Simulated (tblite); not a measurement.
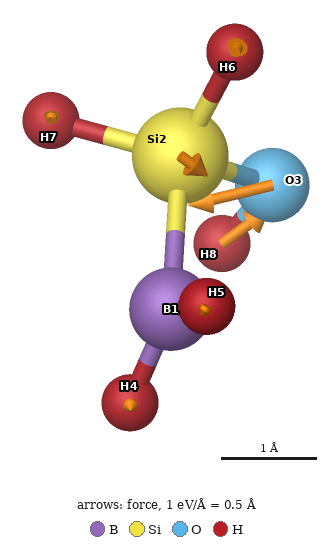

Starting geometry of BSiH$_{5}$O with the computed forces as orange arrows. Style: ball-and-stick. Shown from a free direction.

These are results of GFN2-xTB geometry optimisation, gas phase in tblite, not measurements. 

**What follows when this structure is relaxed?**

It isn't relaxed: the largest force vector, on O3, is 1.87 eV/Å. The final displacements have little in common with the starting forces (cosine between the two patterns 0.25). The atom that moves furthest after the best rigid fit is H5 (0.61 Å). Largest moves by element: H 0.61 Å, O 0.26 Å, Si 0.05 Å, B 0.05 Å. Near-neighbour distances that change, for instance: Si2–O3 1.705 → 1.642 Å, O3–H8 0.984 → 0.953 Å, Si2–H7 1.474 → 1.481 Å, B1–H4 1.168 → 1.172 Å. Bond angles that change, for instance: Si2–O3–H8 105.1° → 122.0°, O3–Si2–H6 110.1° → 98.2°, B1–Si2–H6 109.5° → 116.9°. Among other motions, groups turn about B1–Si2 by about 45°, Si2–O3 by about 20°. After 63 geometry steps the energy has fallen by 25.4 kJ/mol.

The GFN2-xTB geometry optimisation behind this (8 atoms in its input) needed 0.1 s of wall time on one thread of AMD EPYC 9R45, with a peak memory of 0.18 GiB. The host was shared, so the time is rough.
